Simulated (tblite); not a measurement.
# C6H7NO2: saddle-point search

System: C6H7NO2.
Method: GFN2-xTB saddle search (eigenvector following) and harmonic vibrations, gas phase (tblite 0.8.0).

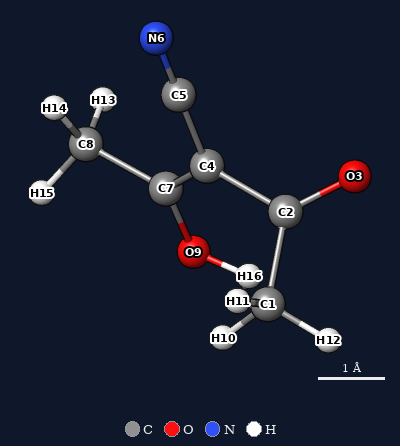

Fig. 1: The structure as given in the input (ball-and-stick view, seen at a tilt; atoms are numbered from 1 in the order of the input).

### Summary

- outcome: converged
- total energy: −745.6642 eV
- point group: C1
- hardware: 1 CPU thread, shared host
- wall time: 4.8 s
- peak memory: 0.2 GiB

### Input file
```
{"job": {"xc": "GFN2-xTB", "basis": "xTB", "kind": "saddle"}, "charge": 0, "multiplicity": 1}
C     -2.278007    -0.130464    -0.129529
C     -1.222287    -0.621103     0.833509
O     -1.452332    -1.391416     1.728188
C      0.128473     0.003379     0.618083
C      0.573265     0.802986     1.686523
N      0.894099     1.466746     2.565638
C      0.886514    -0.169982    -0.486337
C      2.200459     0.505928    -0.698076
O      0.556259    -0.996733    -1.496599
H     -1.889820     0.031954    -1.132175
H     -2.626240     0.832328     0.247108
H     -3.122900    -0.814872    -0.147494
H      3.011563    -0.194106    -0.499689
H      2.307634     1.364423    -0.042292
H      2.278055     0.814093    -1.738721
H     -0.244735    -1.503161    -1.308137
```

The first line tells a small driver script what to run in tblite; the rest is the geometry in Å.

Command:
```bash
OMP_NUM_THREADS=1 python <driver script> task.json out
```

### The program's output
```
step      E/eV     max force
  0    -745.66176   0.0151
  1    -745.66336   0.1101
  2    -745.66312   0.0389
  3    -745.66245   0.0109
  4    -745.66302   0.0106
  5    -745.66342   0.0148
  6    -745.66374   0.0103
  7    -745.66402   0.0232
  8    -745.66406   0.0399
  9    -745.66402   0.0505
 10    -745.66414   0.0300
 11    -745.66413   0.0298
 12    -745.66416   0.0098
 13    -745.66416   0.0093
 14    -745.66416   0.0017
lowest wavenumbers (cm-1): -31.5 71.9 102.8 118.3 135.2 153.8
```

### Trajectory as extended XYZ (Å, eV, eV/Å), 12 frames, from step=0 to step=14
```
16
Properties=species:S:1:pos:R:3:forces:R:3 step=0 energy=-745.66176
C    -2.2780   -0.1305   -0.1295   -0.0020  -0.0010   0.0000
C    -1.2223   -0.6211    0.8335    0.0020   0.0020  -0.0030
O    -1.4523   -1.3914    1.7282    0.0080  -0.0080  -0.0100
C     0.1285    0.0034    0.6181    0.0000   0.0060   0.0020
C     0.5733    0.8030    1.6865    0.0010   0.0060   0.0000
N     0.8941    1.4667    2.5656    0.0060   0.0090   0.0000
C     0.8865   -0.1700   -0.4863   -0.0010   0.0030   0.0020
C     2.2005    0.5059   -0.6981    0.0010  -0.0020   0.0010
O     0.5563   -0.9967   -1.4966   -0.0020   0.0020   0.0030
H    -1.8898    0.0320   -1.1322   -0.0030   0.0020   0.0010
H    -2.6262    0.8323    0.2471   -0.0070  -0.0030  -0.0030
H    -3.1229   -0.8149   -0.1475    0.0040  -0.0060  -0.0020
H     3.0116   -0.1941   -0.4997   -0.0050  -0.0090  -0.0010
H     2.3076    1.3644   -0.0423    0.0040  -0.0050   0.0050
H     2.2781    0.8141   -1.7387   -0.0010   0.0000   0.0010
H    -0.2447   -1.5032   -1.3081   -0.0040   0.0060   0.0030
16
Properties=species:S:1:pos:R:3:forces:R:3 step=1 energy=-745.66336
C    -2.2840   -0.1290   -0.1236   -0.0060   0.0050  -0.0020
C    -1.2179   -0.6232    0.8255   -0.0050  -0.0170   0.0230
O    -1.4308   -1.4188    1.7025    0.0100   0.0270  -0.0350
C     0.1269    0.0189    0.6141    0.0020   0.0040   0.0080
C     0.5536    0.8416    1.6722    0.0100   0.0210   0.0220
N     0.8584    1.5272    2.5408   -0.0100  -0.0260  -0.0360
C     0.8930   -0.1728   -0.4812    0.0030   0.0030   0.0080
C     2.2128    0.4905   -0.6937    0.0680   0.0190  -0.0030
O     0.5631   -1.0104   -1.4833   -0.0050   0.0010   0.0070
H    -1.8980    0.0662   -1.1219   -0.0080  -0.0020   0.0160
H    -2.6527    0.8169    0.2769    0.0030  -0.0180  -0.0080
H    -3.1147   -0.8307   -0.1590    0.0100   0.0070  -0.0030
H     3.0139   -0.2431   -0.5733   -0.0770   0.0770  -0.0160
H     2.3608    1.3027    0.0157   -0.0050  -0.0780  -0.0700
H     2.2618    0.8678   -1.7163    0.0070  -0.0260   0.0890
H    -0.2462   -1.5037   -1.2955    0.0020   0.0040   0.0000
16
Properties=species:S:1:pos:R:3:forces:R:3 step=2 energy=-745.66312
C    -2.2845   -0.1308   -0.1233    0.0010  -0.0010   0.0010
C    -1.2186   -0.6238    0.8268   -0.0010  -0.0050   0.0050
O    -1.4335   -1.4147    1.7072    0.0050   0.0050  -0.0120
C     0.1269    0.0148    0.6139   -0.0020   0.0000   0.0000
C     0.5636    0.8251    1.6772   -0.0010  -0.0010  -0.0040
N     0.8783    1.5000    2.5500    0.0040   0.0090   0.0060
C     0.8893   -0.1679   -0.4856   -0.0010   0.0010  -0.0010
C     2.2096    0.4962   -0.6940   -0.0240  -0.0080   0.0040
O     0.5572   -0.9968   -1.4937   -0.0010  -0.0010   0.0000
H    -1.9021    0.0515   -1.1248    0.0000   0.0020   0.0000
H    -2.6440    0.8216    0.2687   -0.0040  -0.0010   0.0000
H    -3.1204   -0.8260   -0.1485    0.0010  -0.0040  -0.0020
H     3.0109   -0.2182   -0.5139    0.0230  -0.0310   0.0050
H     2.3320    1.3402   -0.0240    0.0030   0.0230   0.0260
H     2.2859    0.8223   -1.7282   -0.0020   0.0090  -0.0320
H    -0.2506   -1.4934   -1.3077   -0.0010   0.0020   0.0010
16
Properties=species:S:1:pos:R:3:forces:R:3 step=3 energy=-745.66245
C    -2.2799   -0.1317   -0.1289   -0.0010  -0.0010   0.0010
C    -1.2210   -0.6214    0.8311    0.0000  -0.0010   0.0010
O    -1.4455   -1.4003    1.7197    0.0060  -0.0010  -0.0090
C     0.1274    0.0094    0.6180    0.0000   0.0030   0.0010
C     0.5712    0.8114    1.6849    0.0000   0.0040   0.0000
N     0.8929    1.4778    2.5618    0.0020   0.0060  -0.0010
C     0.8865   -0.1677   -0.4851    0.0000   0.0010   0.0010
C     2.2031    0.5028   -0.6965    0.0020  -0.0020   0.0010
O     0.5545   -0.9953   -1.4941   -0.0010   0.0010   0.0010
H    -1.8936    0.0342   -1.1317   -0.0020   0.0030   0.0010
H    -2.6317    0.8290    0.2496   -0.0060  -0.0030   0.0000
H    -3.1219   -0.8197   -0.1475    0.0030  -0.0040  -0.0020
H     3.0101   -0.2045   -0.5069   -0.0040  -0.0050  -0.0020
H     2.3178    1.3552   -0.0340    0.0030  -0.0060   0.0020
H     2.2787    0.8189   -1.7349    0.0000   0.0000   0.0020
H    -0.2486   -1.4983   -1.3053   -0.0020   0.0040   0.0010
16
Properties=species:S:1:pos:R:3:forces:R:3 step=5 energy=-745.66342
C    -2.2852   -0.1330   -0.1244   -0.0010   0.0000   0.0000
C    -1.2183   -0.6224    0.8264   -0.0010  -0.0030   0.0050
O    -1.4313   -1.4146    1.7061    0.0030   0.0050  -0.0080
C     0.1261    0.0187    0.6142    0.0000   0.0010   0.0010
C     0.5622    0.8305    1.6767    0.0010   0.0050   0.0030
N     0.8771    1.5071    2.5484   -0.0020  -0.0020  -0.0060
C     0.8893   -0.1666   -0.4843    0.0010   0.0010   0.0020
C     2.2109    0.4945   -0.6927    0.0080   0.0020   0.0010
O     0.5568   -0.9965   -1.4915   -0.0010  -0.0010   0.0010
H    -1.9036    0.0458   -1.1270   -0.0010   0.0030   0.0030
H    -2.6451    0.8208    0.2639   -0.0020  -0.0040   0.0010
H    -3.1205   -0.8292   -0.1466    0.0030  -0.0010  -0.0030
H     3.0103   -0.2288   -0.5312   -0.0090   0.0070  -0.0050
H     2.3430    1.3278   -0.0092    0.0010  -0.0130  -0.0070
H     2.2801    0.8372   -1.7235    0.0010  -0.0010   0.0110
H    -0.2519   -1.4914   -1.3054    0.0000   0.0010   0.0000
16
Properties=species:S:1:pos:R:3:forces:R:3 step=6 energy=-745.66374
C    -2.2868   -0.1311   -0.1218    0.0000   0.0010   0.0000
C    -1.2171   -0.6240    0.8238   -0.0010  -0.0020   0.0030
O    -1.4255   -1.4238    1.6976    0.0010   0.0050  -0.0050
C     0.1260    0.0213    0.6127    0.0000   0.0010   0.0010
C     0.5561    0.8401    1.6720    0.0010   0.0040   0.0030
N     0.8655    1.5229    2.5408   -0.0020  -0.0020  -0.0060
C     0.8916   -0.1686   -0.4831    0.0000   0.0000   0.0010
C     2.2140    0.4907   -0.6918    0.0060   0.0010   0.0000
O     0.5600   -1.0019   -1.4880   -0.0010   0.0000   0.0010
H    -1.9061    0.0577   -1.1229    0.0000   0.0020   0.0030
H    -2.6507    0.8178    0.2748   -0.0020  -0.0040   0.0000
H    -3.1191   -0.8307   -0.1495    0.0020  -0.0010  -0.0020
H     3.0113   -0.2385   -0.5482   -0.0060   0.0050  -0.0040
H     2.3544    1.3130    0.0031    0.0010  -0.0090  -0.0050
H     2.2770    0.8492   -1.7176    0.0000  -0.0010   0.0080
H    -0.2505   -1.4940   -1.3021    0.0000   0.0000   0.0000
16
Properties=species:S:1:pos:R:3:forces:R:3 step=7 energy=-745.66402
C    -2.2881   -0.1270   -0.1184   -0.0020   0.0030  -0.0020
C    -1.2157   -0.6264    0.8204   -0.0010  -0.0050   0.0070
O    -1.4191   -1.4363    1.6859    0.0020   0.0090  -0.0090
C     0.1261    0.0237    0.6112    0.0010   0.0020   0.0030
C     0.5472    0.8529    1.6658    0.0030   0.0070   0.0080
N     0.8481    1.5449    2.5305   -0.0040  -0.0100  -0.0140
C     0.8952   -0.1730   -0.4808    0.0000   0.0000   0.0010
C     2.2174    0.4857   -0.6914    0.0150   0.0040  -0.0030
O     0.5652   -1.0125   -1.4814    0.0000   0.0010   0.0020
H    -1.9069    0.0785   -1.1162   -0.0030  -0.0010   0.0080
H    -2.6587    0.8136    0.2917    0.0010  -0.0080  -0.0030
H    -3.1158   -0.8317   -0.1571    0.0040   0.0030  -0.0020
H     3.0131   -0.2506   -0.5757   -0.0160   0.0160  -0.0050
H     2.3698    1.2917    0.0203    0.0000  -0.0160  -0.0130
H     2.2689    0.8680   -1.7098    0.0000  -0.0050   0.0210
H    -0.2468   -1.5015   -1.2949    0.0000   0.0000   0.0000
16
Properties=species:S:1:pos:R:3:forces:R:3 step=8 energy=-745.66406
C    -2.2896   -0.1219   -0.1145    0.0050  -0.0050   0.0060
C    -1.2147   -0.6307    0.8160   -0.0030  -0.0110   0.0120
O    -1.4132   -1.4523    1.6716    0.0030   0.0170  -0.0170
C     0.1260    0.0242    0.6093    0.0010   0.0020   0.0050
C     0.5369    0.8636    1.6595    0.0040   0.0090   0.0100
N     0.8287    1.5636    2.5210   -0.0060  -0.0140  -0.0180
C     0.8993   -0.1780   -0.4783    0.0000  -0.0010   0.0000
C     2.2200    0.4831   -0.6906    0.0240   0.0070  -0.0080
O     0.5732   -1.0244   -1.4748    0.0010   0.0030   0.0030
H    -1.9114    0.0840   -1.1130    0.0040   0.0010  -0.0050
H    -2.6526    0.8193    0.2997   -0.0020   0.0040   0.0020
H    -3.1210   -0.8218   -0.1521   -0.0040  -0.0050   0.0000
H     3.0154   -0.2584   -0.6060   -0.0270   0.0290  -0.0050
H     2.3835    1.2709    0.0393    0.0000  -0.0240  -0.0230
H     2.2583    0.8922   -1.6998    0.0010  -0.0120   0.0370
H    -0.2387   -1.5133   -1.2873   -0.0010   0.0000   0.0000
16
Properties=species:S:1:pos:R:3:forces:R:3 step=10 energy=-745.66414
C    -2.2900   -0.1212   -0.1142   -0.0060   0.0060  -0.0100
C    -1.2146   -0.6292    0.8155    0.0040   0.0160  -0.0140
O    -1.4125   -1.4510    1.6702   -0.0040  -0.0200   0.0220
C     0.1260    0.0260    0.6089    0.0020   0.0000  -0.0040
C     0.5347    0.8692    1.6565   -0.0010  -0.0050  -0.0050
N     0.8248    1.5722    2.5158    0.0030   0.0060   0.0080
C     0.9006   -0.1800   -0.4770    0.0000   0.0010   0.0010
C     2.2215    0.4802   -0.6905    0.0150   0.0040  -0.0020
O     0.5749   -1.0292   -1.4711   -0.0010  -0.0010   0.0000
H    -1.9092    0.0995   -1.1091   -0.0050  -0.0030   0.0080
H    -2.6643    0.8119    0.3094    0.0020  -0.0080  -0.0060
H    -3.1148   -0.8288   -0.1625    0.0060   0.0060  -0.0010
H     3.0151   -0.2639   -0.6210   -0.0160   0.0170  -0.0030
H     2.3922    1.2587    0.0471   -0.0010  -0.0150  -0.0150
H     2.2538    0.9016   -1.6944    0.0010  -0.0060   0.0200
H    -0.2383   -1.5159   -1.2835    0.0000   0.0010  -0.0010
16
Properties=species:S:1:pos:R:3:forces:R:3 step=11 energy=-745.66413
C    -2.2929   -0.1122   -0.1063   -0.0080   0.0030   0.0050
C    -1.2133   -0.6396    0.8073   -0.0060  -0.0150   0.0140
O    -1.4033   -1.4827    1.6436    0.0030   0.0210  -0.0210
C     0.1255    0.0229    0.6053   -0.0010   0.0000   0.0030
C     0.5207    0.8769    1.6492    0.0020   0.0050   0.0050
N     0.7993    1.5880    2.5060   -0.0030  -0.0070  -0.0090
C     0.9060   -0.1861   -0.4753    0.0000  -0.0010  -0.0010
C     2.2235    0.4809   -0.6891    0.0040   0.0010  -0.0020
O     0.5871   -1.0426   -1.4658    0.0000   0.0020   0.0020
H    -1.9216    0.0883   -1.1092   -0.0050  -0.0010   0.0080
H    -2.6361    0.8350    0.3128    0.0050  -0.0160  -0.0080
H    -3.1351   -0.8004   -0.1359    0.0130   0.0100   0.0000
H     3.0188   -0.2621   -0.6400   -0.0050   0.0050  -0.0010
H     2.3983    1.2472    0.0595    0.0000  -0.0040  -0.0030
H     2.2462    0.9199   -1.6853    0.0000  -0.0030   0.0070
H    -0.2231   -1.5335   -1.2768    0.0010   0.0000   0.0000
16
Properties=species:S:1:pos:R:3:forces:R:3 step=12 energy=-745.66416
C    -2.2939   -0.1092   -0.1039    0.0000  -0.0010   0.0020
C    -1.2131   -0.6419    0.8047   -0.0020  -0.0040   0.0050
O    -1.4010   -1.4905    1.6355    0.0010   0.0060  -0.0070
C     0.1254    0.0224    0.6040    0.0000   0.0010   0.0010
C     0.5156    0.8808    1.6458    0.0010   0.0020   0.0030
N     0.7902    1.5951    2.5012   -0.0020  -0.0040  -0.0050
C     0.9083   -0.1889   -0.4743    0.0000   0.0000  -0.0010
C     2.2245    0.4803   -0.6886    0.0050   0.0010  -0.0030
O     0.5920   -1.0486   -1.4629    0.0000   0.0010   0.0010
H    -1.9256    0.0886   -1.1081    0.0000   0.0000   0.0000
H    -2.6305    0.8397    0.3154    0.0010  -0.0010  -0.0010
H    -3.1390   -0.7933   -0.1301    0.0010   0.0010   0.0000
H     3.0200   -0.2633   -0.6526   -0.0060   0.0070   0.0000
H     2.4035    1.2387    0.0672    0.0000  -0.0050  -0.0050
H     2.2414    0.9306   -1.6799    0.0000  -0.0040   0.0090
H    -0.2177   -1.5403   -1.2734    0.0000   0.0000   0.0000
16
Properties=species:S:1:pos:R:3:forces:R:3 step=14 energy=-745.66416
C    -2.2929   -0.1122   -0.1066   -0.0010   0.0010  -0.0010
C    -1.2136   -0.6392    0.8071    0.0000   0.0000  -0.0010
O    -1.4038   -1.4818    1.6433    0.0000  -0.0010   0.0010
C     0.1253    0.0232    0.6052    0.0000   0.0000   0.0000
C     0.5194    0.8784    1.6483    0.0000   0.0000   0.0000
N     0.7971    1.5904    2.5045    0.0000   0.0000   0.0010
C     0.9067   -0.1871   -0.4744    0.0000   0.0000   0.0000
C     2.2237    0.4807   -0.6887    0.0000   0.0000   0.0000
O     0.5888   -1.0449   -1.4641    0.0000   0.0000   0.0000
H    -1.9226    0.0846   -1.1104   -0.0010   0.0000   0.0010
H    -2.6337    0.8366    0.3095    0.0000  -0.0010  -0.0010
H    -3.1360   -0.7987   -0.1334    0.0010   0.0010   0.0000
H     3.0183   -0.2635   -0.6521    0.0000   0.0000   0.0000
H     2.4035    1.2391    0.0666    0.0000   0.0000   0.0000
H     2.2412    0.9303   -1.6800    0.0000   0.0000   0.0000
H    -0.2214   -1.5358   -1.2749    0.0000   0.0000   0.0000
```

Hardware: one thread of Intel Xeon at 2.8 GHz. The machine was shared with other jobs.
